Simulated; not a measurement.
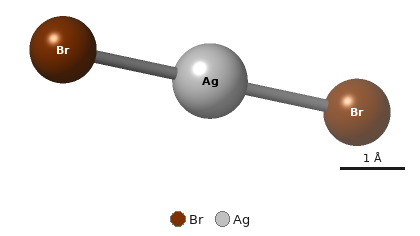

Figure 1. The structure as given in the input (ball-and-stick view, seen at a tilt). Sticks mark near contacts.

## AgBr2 (charge −1): geometry relaxation

AgBr2, charge −1, computed with RKS B2PLYP/def2-TZVPPD.

### Input file
```yaml
crystal:
  periodic: [false, false, false]
  atoms:
    - { symbol: Br, position_ang: [0.0, 0.0, -2.48878833] }
    - { symbol: Ag, position_ang: [0.0, 0.0, -1.77e-06] }
    - { symbol: Br, position_ang: [0.0, 0.0, 2.4887901] }
total_charge: -1
basis:
  gaussian: { orbitals: def2-TZVPPD.json }
hamiltonian:
  xc: { name: B2PLYP }
relax:
  f_tol: 0.002
  max_steps: 150
```

Launch command:
```bash
dft run input.yaml --threads 4 --pin off --max-ram 10240MiB --backend cpu --events-out ev --progress --plain --runs-dir out
```

### Log
```
The last accepted step is kept in [file] (removed where the run ends without a failure and the disk answers)
Engine: dft, x86_64-unknown-linux-gnu
Functional definition: B2PLYP
  parameter a = 0.53
  parameter c = 0.27
  exchange = (1 - a)*b88_x + a*exact_x
  correlation = (1 - c)*lyp_c + c*(mp2_os + mp2_ss)
1224 factors; integrals over basis functions are off by at most 2.7e-4 eV
mean field evaluation 1: about -144063.9738 eV, gradient 1.5e1 eV
mean field evaluation 2: about -144064.1415 eV, gradient 1.5e1 eV
mean field evaluation 4: about -144064.7062 eV, gradient 2.8e0 eV
mean field evaluation 8: about -144064.7192 eV, gradient 2.3e-2 eV
mean field evaluation 16: about -144064.7192 eV, gradient 3.6e-6 eV
mean field -144064.71923818 eV, -5294.2807814290 hartree, gradient 3.9e-6 eV, S^2 0.000000; 0 other end points of the search recorded, 0 dependent functions left out
18 core orbitals not correlated: weight in the atoms' cores, before any rotation towards them, 1.000 or more for the frozen orbitals, at most 0.000 for the correlated occupied ones
reference -144064.71938463 eV, -5294.2807868112 hartree; 27, 27 occupied and 125, 125 virtual orbitals, 1224 factors
second order -39.48095951 eV of doubles, -0.00000000 eV of singles
the calculation of the forces begins
relax step   1: F+E_penalty+E_count = -144075.37909724 eV  Δ(F+E_penalty+E_count) = +0.000e0 eV  max|allowed force component| = 1.300e-1 eV/Å  Δτ_max = 0.0000 Å  (40 SCF iters, accepted)
these checks for a lower state are left out or cut short: starts, cluster_reference, orbital_swaps, neighbouring_geometries, increment
1224 factors; integrals over basis functions are off by at most 2.9e-4 eV
mean field -144064.70781893 eV, -5294.2803617793 hartree, gradient 1.9e-6 eV, S^2 0.000000; 0 other end points of the search recorded, 0 dependent functions left out
18 core orbitals not correlated: weight in the atoms' cores, before any rotation towards them, 1.000 or more for the frozen orbitals, at most 0.000 for the correlated occupied ones
reference -144064.70796508 eV, -5294.2803671503 hartree; 27, 27 occupied and 125, 125 virtual orbitals, 1224 factors
second order -39.53195527 eV of doubles, -0.00000000 eV of singles
the calculation of the forces begins
mean field evaluation 32: about -144064.7078 eV, gradient 1.9e-6 eV
relax step   2: F+E_penalty+E_count = -144075.38144685 eV  Δ(F+E_penalty+E_count) = -2.350e-3 eV  max|allowed force component| = 7.662e-3 eV/Å  Δτ_max = 0.0189 Å  (52 SCF iters, accepted)
these checks for a lower state are left out or cut short: starts, cluster_reference, orbital_swaps, neighbouring_geometries, increment
1224 factors; integrals over basis functions are off by at most 2.9e-4 eV
mean field -144064.70860324 eV, -5294.2803906024 hartree, gradient 1.9e-6 eV, S^2 0.000000; 0 other end points of the search recorded, 0 dependent functions left out
18 core orbitals not correlated: weight in the atoms' cores, before any rotation towards them, 1.000 or more for the frozen orbitals, at most 0.000 for the correlated occupied ones
reference -144064.70874941 eV, -5294.2803959740 hartree; 27, 27 occupied and 125, 125 virtual orbitals, 1224 factors
second order -39.52907893 eV of doubles, -0.00000000 eV of singles
the calculation of the forces begins
relax step   3: F+E_penalty+E_count = -144075.38145455 eV  Δ(F+E_penalty+E_count) = -7.704e-6 eV  max|allowed force component| = 3.252e-4 eV/Å  Δτ_max = 0.0011 Å  (52 SCF iters, accepted)
1224 factors; integrals over basis functions are off by at most 2.9e-4 eV
mean field evaluation 64: about -144064.7086 eV, gradient 3.6e-3 eV
```

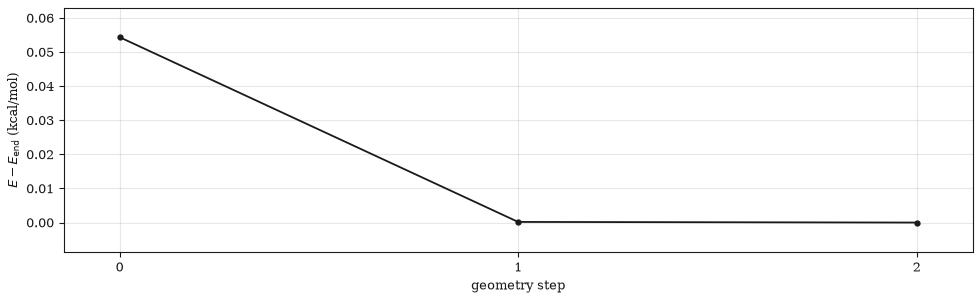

Figure 2. Progress of the relaxation, step by step (the first geometry is step 0 here and step 1 in the log).

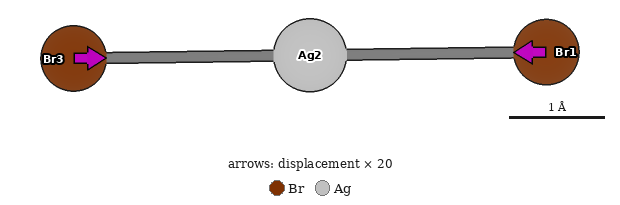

Figure 3. The starting structure with the displacements as pink arrows, magnified 20 times (ball-and-stick view, seen at a tilt). The two geometries are laid on each other by the best rigid fit. The largest moves after the best rigid fit, 0.018 Å, are those of Br1 and Br3. Ag stays in place. Among the contacts that change: Ag2–Br3 2.489 → 2.471 Å. The energy falls by 0.05 kcal/mol in 2 geometry steps. The largest force component goes from 0.13 to 0.00032 eV/Å. (Atoms are counted from 1 in the order of the input.)

```
mean field -144064.70860324 eV, -5294.2803906024 hartree, gradient 1.9e-6 eV, S^2 0.000000; 1 other end points of the search recorded, 0 dependent functions left out
18 core orbitals not correlated: weight in the atoms' cores, before any rotation towards them, 1.000 or more for the frozen orbitals, at most 0.000 for the correlated occupied ones
reference -144064.70874941 eV, -5294.2803959740 hartree; 27, 27 occupied and 125, 125 virtual orbitals, 1224 factors
second order -39.52907893 eV of doubles, -0.00000000 eV of singles
the calculation of the forces begins
Total energy: -144075.38160072 eV, -5294.6726160254 hartree
Atom 0 at     0.000000    -0.000000    -2.470954 Å, force     0.000000    -0.000000     0.000325 eV/Å
Atom 1 at    -0.000000     0.000000    -0.000002 Å, force    -0.000000     0.000000     0.000000 eV/Å
Atom 2 at     0.000000    -0.000000     2.470956 Å, force     0.000000     0.000000    -0.000325 eV/Å
Dipole moment:     0.000000    -0.000000    -0.000000 e Å
```

### Trajectory as extended XYZ (Å, eV, eV/Å), 3 frames, from step=1 to step=3
```
3
Properties=species:S:1:pos:R:3:forces:R:3 step=1 energy=-144075.37910
Br    0.0000    0.0000   -2.4888    0.0000   0.0000   0.1300
Ag    0.0000    0.0000    0.0000    0.0000   0.0000   0.0000
Br    0.0000    0.0000    2.4888    0.0000   0.0000  -0.1300
3
Properties=species:S:1:pos:R:3:forces:R:3 step=2 energy=-144075.38145
Br    0.0000    0.0000   -2.4699    0.0000   0.0000  -0.0077
Ag    0.0000    0.0000    0.0000    0.0000   0.0000   0.0000
Br    0.0000    0.0000    2.4699    0.0000   0.0000   0.0077
3
Properties=species:S:1:pos:R:3:forces:R:3 step=3 energy=-144075.38145
Br    0.0000    0.0000   -2.4710    0.0000   0.0000   0.0003
Ag    0.0000    0.0000    0.0000    0.0000   0.0000   0.0000
Br    0.0000    0.0000    2.4710    0.0000   0.0000  -0.0003
```

### Key numbers

- outcome: converged
- total energy: −144075.3816 eV
- mean-field energy: −144064.7087 eV
- SCF solution under orbital rotations: stable
- largest force (length of the vector) at the end: under 0.001 eV/Å
- hardware: 4 threads of Intel Xeon (Sapphire Rapids), 64 GiB of memory available, shared host
- wall time: 26 s (CPU time 97 s)
- peak memory: 0.65 GiB
